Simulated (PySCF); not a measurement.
# C₄H₇ClOS: a tour of settings

Which settings matter for C₄H₇ClOS (`C/C=C(\Cl)[S@](C)=O`), and how do bad ones show?

Programs: PySCF 2.14.0, with density-fitted response routines of our own. Each step states its level of theory. These are calculated values for one molecule in the gas phase, unless marked as measured. Atoms count from 0, in the outputs and in this text.

## 1. The starting structure

14 atoms, charge 0, multiplicity 1; geometry from: GFN2-xTB.

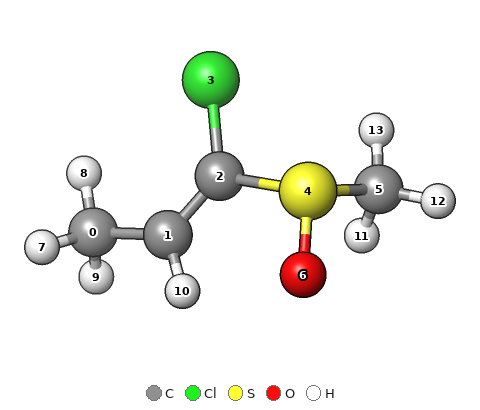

As it starts; carbon grey, chlorine green, sulfur yellow, oxygen red, hydrogen white, atoms numbered.

## 2. Shielding tensors: PBE0/pcSseg-1

Job settings and geometry (Å):

```
{"job": {"kind": "nmr", "xc": "PBE0", "basis": "pcSseg-1"}, "charge": 0, "multiplicity": 1}
C     -2.430647    -0.243396     0.247269
C     -1.033095     0.176808     0.532439
C     -0.129359     0.595207    -0.335513
Cl    -0.379936     0.795685    -2.030600
S      1.546222     1.092808     0.226074
C      2.367889    -0.387152    -0.517298
O      1.534661     0.864203     1.667882
H     -3.123152     0.377111     0.814706
H     -2.658447    -0.158677    -0.811952
H     -2.576331    -1.275763     0.563154
H     -0.704042     0.131142     1.563714
H      1.917915    -1.284328    -0.107581
H      3.418742    -0.342120    -0.251255
H      2.248903    -0.342002    -1.593159
```

Level: GIAO PBE0/pcSseg-1 NMR shielding, non-relativistic, gas phase.

Command:

```
$ OMP_NUM_THREADS=1 python probes_run.py task.json out
```

The driver reads the jobs from task.json and runs them one after another.

Log:

```text
coarse grid: 13024 points
cycle   1  E = -1089.3372986111  dE =  1.148e+00  |g| = 9.183e-01  |ddm| = 3.669e+00
cycle   2  E = -1088.4047732171  dE =  9.325e-01  |g| = 2.296e+00  |ddm| = 4.433e+00
cycle   3  E = -1089.4935513587  dE = -1.089e+00  |g| = 2.072e-01  |ddm| = 3.812e+00
cycle   4  E = -1089.5018752324  dE = -8.324e-03  |g| = 1.124e-01  |ddm| = 3.658e-01
cycle   5  E = -1089.5048875390  dE = -3.012e-03  |g| = 1.881e-02  |ddm| = 1.290e-01
cycle   6  E = -1089.5049725308  dE = -8.499e-05  |g| = 5.247e-03  |ddm| = 2.809e-02
cycle   7  E = -1089.5049779635  dE = -5.433e-06  |g| = 1.784e-03  |ddm| = 6.169e-03
final grid: 117136 points
cycle   8  E = -1089.5589264977  dE = -2.143e-05  |g| = 1.156e-02  |ddm| = 2.930e-02
cycle   9  E = -1089.5588808738  dE =  4.562e-05  |g| = 1.858e-02  |ddm| = 3.214e-02
cycle  10  E = -1089.5589536284  dE = -7.275e-05  |g| = 3.066e-03  |ddm| = 2.345e-02
cycle  11  E = -1089.5589553769  dE = -1.749e-06  |g| = 5.438e-04  |ddm| = 3.286e-03
cycle  12  E = -1089.5589554382  dE = -6.138e-08  |g| = 2.149e-04  |ddm| = 6.436e-04
cycle  13  E = -1089.5589554494  dE = -1.119e-08  |g| = 4.391e-05  |ddm| = 2.268e-04
cycle  14  E = -1089.5589554498  dE = -4.025e-10  |g| = 1.270e-05  |ddm| = 5.772e-05
converged SCF energy = -1089.5589554498

GIAO shielding tensors (ppm)
atom      isotropic    diamagn.    paramagn.     s11        s22        s33       span
  0 C      170.395     246.916     -76.521    151.735    175.627    183.824     32.089
  1 C       55.383     255.696    -200.314    -64.534     46.751    183.932    248.466
  2 C       32.194     264.177    -231.983    -64.796     76.759     84.621    149.418
  3 Cl     776.146    1148.571    -372.425    564.482    814.420    949.537    385.055
  4 S      169.639    1052.576    -882.937     28.366     67.303    413.247    384.881
  5 C      138.972     254.110    -115.138    108.619    122.557    185.741     77.122
  6 O      260.783     399.010    -138.227     60.741    272.772    448.836    388.095
  7 H       29.661      27.227       2.434     25.285     26.801     36.897     11.612
  8 H       29.079      29.870      -0.791     23.576     31.319     32.342      8.766
  9 H       29.771      28.429       1.343     25.417     27.003     36.894     11.477
 10 H       24.742      33.333      -8.591     21.316     22.775     30.135      8.819
 11 H       29.574      31.691      -2.118     26.364     28.899     33.458      7.094
 12 H       29.140      28.622       0.518     26.193     26.603     34.623      8.430
 13 H       29.182      30.670      -1.488     24.498     29.644     33.403      8.906
```

Run time: 31 s. Hardware: 1 thread of Intel Xeon Platinum 8488C, shared host; peak memory 0.75 GiB.

The references, computed at this level on geometries of the same kind, shield at (ppm): 1H TMS 31.72, 13C TMS 186.9, 17O H2O 336.1, 33S CS2 504, 35Cl HCl 950. Their shielding less the atom's gives the shift. The references are single molecules in the gas phase, so shifts against H2O, NH3, PH3, H3PO4 or CFCl3 are not on the usual liquid scales and can be off by tens of ppm. Atoms listed in one row are averaged.

```
        atoms                                   environment  σ (ppm)  δ (ppm)  δ scaled to CDCl3
           C2  fully substituted alkene carbon bonded to Cl     32.2    154.7              144.7
           C1                                     alkene CH     55.4    131.5              126.5
           C5                     methyl carbon bonded to S    139.0     48.0               40.5
           C0                         allylic methyl carbon    170.4     16.5               14.2
          H10                      hydrogen on an alkene CH    24.74     6.97               6.68
H11, H12, H13       hydrogen on a methyl carbon bonded to S    29.30     2.42               2.39
   H7, H8, H9          hydrogen on an allylic methyl carbon    29.50     2.21               2.19
          Cl3                          chlorine bonded to C      776      174                  –
           S4                              sulfoxide sulfur      170      334                  –
           O6                                    S=O oxygen    260.8     75.3                  –
```

The scaled column applies a straight-line fit of computed shieldings to shifts measured in CDCl3, with any fitted terms for Cl, Br or S neighbours (root-mean-square error 0.16 ppm for H, 1.9 ppm for C).

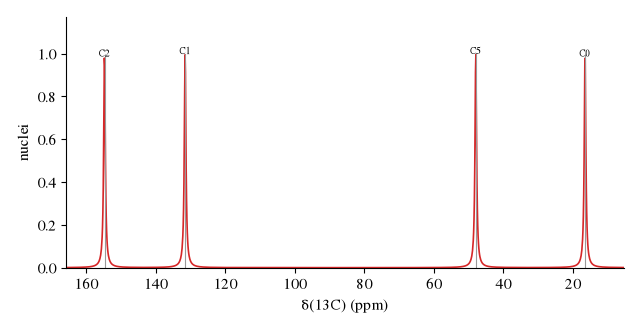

13C lines at the computed shifts, without couplings. Lines are broadened to a width of 0.55 ppm (Lorentzian).

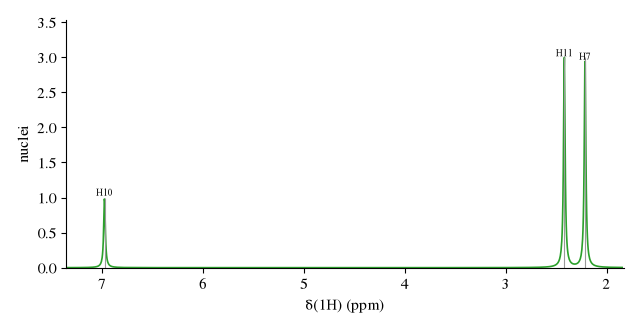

1H lines at the computed shifts, without couplings. Lines are broadened to a width of 0.02 ppm (Lorentzian).

The run also stored atomic charges by several schemes (e):

```
atoms  Mulliken    IAO  Hirshfeld  ESP fit
   C0     -0.19  -0.43      -0.11    -0.46
   C1     -0.06  -0.14      -0.04     0.31
   C2     -0.43  -0.23      -0.03    -0.31
  Cl3     -0.06  -0.02      -0.01    -0.01
   S4      0.71   1.12       0.34     0.36
   C5     -0.39  -0.57      -0.14    -0.43
   O6     -0.60  -0.89      -0.34    -0.42
```

Hirshfeld charges:

C0 -0.11; C1 -0.04; C2 -0.03; Cl3 -0.01; S4 0.34; C5 -0.14; O6 -0.34; H7 0.06; H8 0.04; H9 0.06; H10 0.05; H11 0.05; H12 0.06; H13 0.04

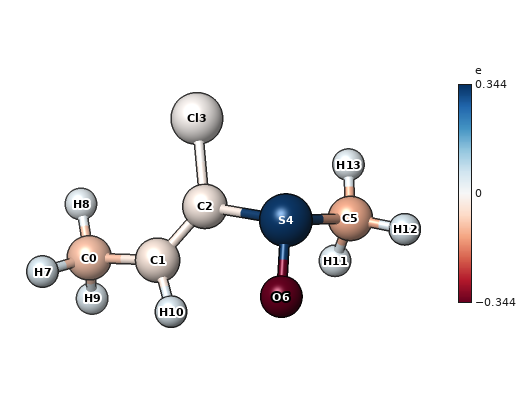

Hirshfeld charges, as colours on the atoms.

Mayer bond orders: C0–C1 1.07, C1–C2 1.79, C2–Cl3 1.03, C2–S4 0.83, S4–C5 0.88, S4–O6 1.56.

The fields below are evaluated on a grid from the run's orbitals.

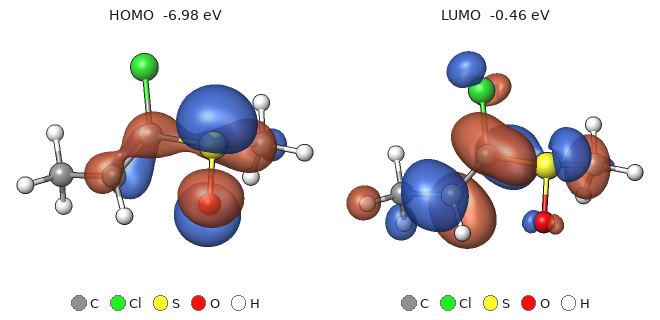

PBE0/pcSseg-1 orbitals near the gap, drawn at the value that encloses 70 % of each; the two colours are the two signs.

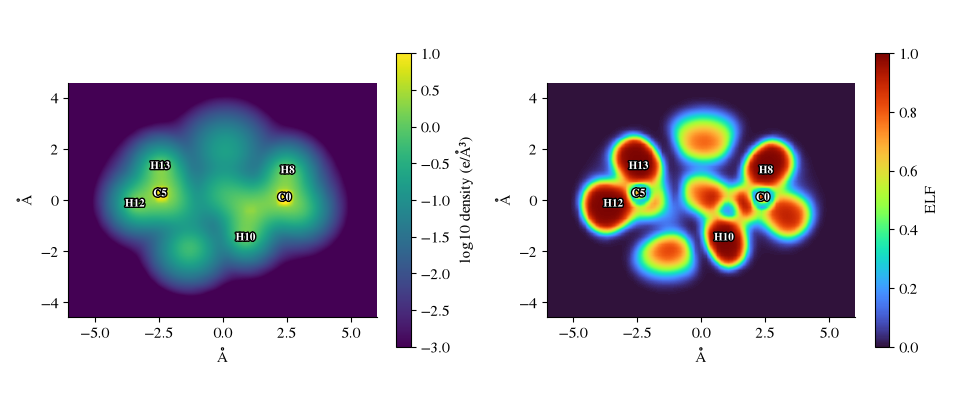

Density (left) and ELF (right) in a plane through or near 6 of the atoms.

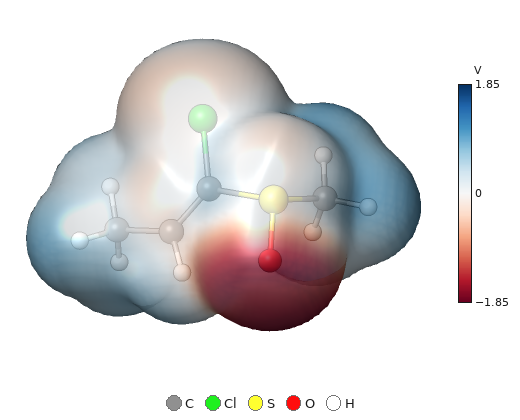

Electrostatic potential on the surface of density 0.002 e/bohr³; red is low, blue high. It runs from -1.85 V near O6 to 1.02 V near H12.

## 3. Excited states and response: PBE0/def2-SVPD

Same as in step 2 but for these lines:

```diff
@@ -1,2 +1,2 @@
-{"job": {"kind": "nmr", "xc": "PBE0", "basis": "pcSseg-1"}, "charge": 0, "multiplicity": 1}
+{"job": {"kind": "uv", "xc": "PBE0", "basis": "def2-SVPD", "nstates": 6, "ntriplets": 2}, "charge": 0, "multiplicity": 1}
 C     -2.430647    -0.243396     0.247269
```

Method: TDDFT PBE0/def2-SVPD, vertical, gas phase, core orbitals frozen in the response.

Log:

```text
coarse grid: 13024 points
cycle   1  E = -1088.9334997408  dE =  1.084e+00  |g| = 8.666e-01  |ddm| = 6.820e+00
cycle   2  E = -1088.0514852000  dE =  8.820e-01  |g| = 2.210e+00  |ddm| = 4.662e+00
cycle   3  E = -1089.0838608982  dE = -1.032e+00  |g| = 1.799e-01  |ddm| = 3.701e+00
cycle   4  E = -1089.0900722090  dE = -6.211e-03  |g| = 1.021e-01  |ddm| = 5.147e-01
cycle   5  E = -1089.0927219544  dE = -2.650e-03  |g| = 1.637e-02  |ddm| = 2.247e-01
cycle   6  E = -1089.0927960444  dE = -7.409e-05  |g| = 3.930e-03  |ddm| = 4.803e-02
cycle   7  E = -1089.0927996788  dE = -3.634e-06  |g| = 1.289e-03  |ddm| = 1.131e-02
final grid: 117136 points
cycle   8  E = -1089.2131864865  dE = -2.233e-05  |g| = 1.005e-02  |ddm| = 1.181e-01
cycle   9  E = -1089.2131482926  dE =  3.819e-05  |g| = 1.646e-02  |ddm| = 3.925e-02
cycle  10  E = -1089.2132091230  dE = -6.083e-05  |g| = 2.970e-03  |ddm| = 2.512e-02
cycle  11  E = -1089.2132109386  dE = -1.816e-06  |g| = 3.799e-04  |ddm| = 5.001e-03
cycle  12  E = -1089.2132109728  dE = -3.422e-08  |g| = 1.550e-04  |ddm| = 1.150e-03
cycle  13  E = -1089.2132109784  dE = -5.636e-09  |g| = 4.807e-05  |ddm| = 4.642e-04
cycle  14  E = -1089.2132109790  dE = -5.543e-10  |g| = 1.165e-05  |ddm| = 1.543e-04
converged SCF energy = -1089.2132109790

Static polarisability (au): isotropic 89.145, principal 69.657 91.242 106.535

Singlet excitations
state   eV       nm        f      main configurations
  1   5.3552    231.5   0.07893   H->L 0.91
  2   5.9424    208.6   0.00556   H->L+1 0.48, H->L+2 0.44
  3   6.2033    199.9   0.03989   H->L+2 0.38, H->L+1 0.29, H-1->L 0.14
  4   6.3095    196.5   0.00479   H-2->L 0.91
  5   6.4402    192.5   0.03364   H->L+3 0.60, H-1->L+1 0.17
  6   6.5323    189.8   0.12122   H-1->L 0.57, H-1->L+1 0.12

Triplet excitations (Tamm-Dancoff, eV): 4.1265 4.9500
```

Wall time 56 s (1 thread of Intel Xeon Platinum 8488C, shared host); peak memory 0.88 GiB.

The orbitals next to the gap, with their largest atomic shares:

```
orbital     eV                       atoms
 HOMO−3  -9.80   Cl3 68 %, O6 12 %, C2 8 %
 HOMO−2  -8.19  O6 54 %, Cl3 13 %, S4 10 %
 HOMO−1  -7.77  Cl3 26 %, C2 26 %, C1 20 %
   HOMO  -7.07   O6 38 %, S4 28 %, C2 10 %
   LUMO  -0.56   C1 28 %, C2 26 %, S4 12 %
 LUMO+1   0.24  Cl3 41 %, S4 15 %, C2 13 %
 LUMO+2   0.47   S4 46 %, C2 11 %, C5 11 %
```

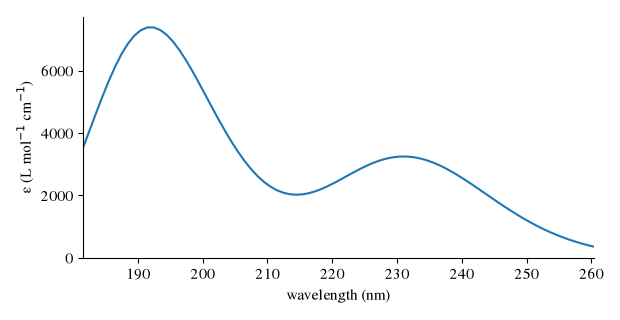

Absorption spectrum: each of the 6 states is a Gaussian band of 0.4 eV half-width at 1/e. Beyond the last state computed it falls off for lack of states.

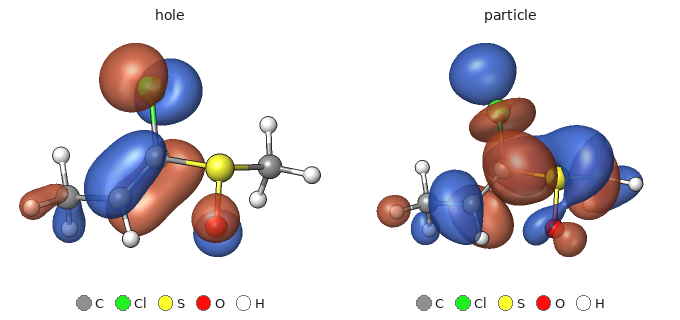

Leading natural transition orbitals of singlet state 6: the electron leaves the hole (left) for the particle orbital (right).

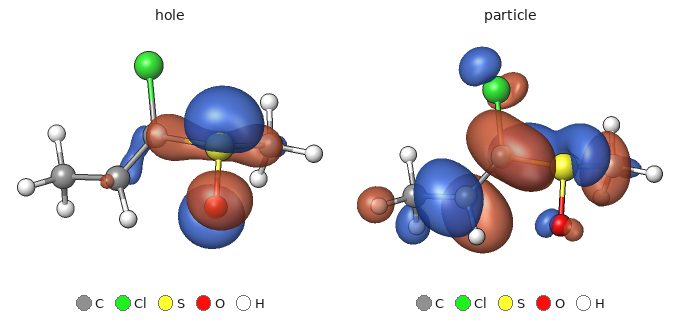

Leading natural transition orbitals of singlet state 1: the electron leaves the hole (left) for the particle orbital (right).

Ground-state properties from the same run:

```
           property  computed
  dipole moment (D)      2.56
polarisability (Å³)     13.21
 HOMO–LUMO gap (eV)      6.51
      −ε(HOMO) (eV)      7.07
```

## 4. Spin-spin couplings: TPSS/6-31G-J

Job settings and geometry (Å):

```
{"job": {"kind": "j", "xc": "TPSS", "basis": "6-31G-J", "scf": {"max_cycle": 88}}, "charge": 0, "multiplicity": 3}
C     -2.357728    -0.236094     0.239851
C     -1.002102     0.171504     0.516466
C     -0.125478     0.577351    -0.325448
Cl    -0.368538     0.771814    -1.969682
S      1.499835     1.060024     0.219292
C      2.296852    -0.375537    -0.501779
O      1.488621     0.838277     1.617846
H     -3.029457     0.365798     0.790265
H     -2.578694    -0.153917    -0.787593
H     -2.499041    -1.237490     0.546259
H     -0.682921     0.127208     1.516803
H      1.860378    -1.245798    -0.104354
H      3.316180    -0.331856    -0.243717
H      2.181436    -0.331742    -1.545364
```

With the program's defaults for keys left out, this is: TPSS/6-31G-J.

Log:

```text
KeyError: 'Element cl (Z=17) not found in basis 6-31G-J version 0'
```

Run time: 0.02 s. Hardware: 1 thread of Intel Xeon Platinum 8488C, shared host.

Diagnosis: The basis 6-31G-J has no functions for an element of the molecule, so the input was refused before any integral. Besides, the multiplicity was changed and the coordinates were scaled in this input. Cure: choose a basis that covers all elements, and undo the other change.

[end of part 1 of 2]
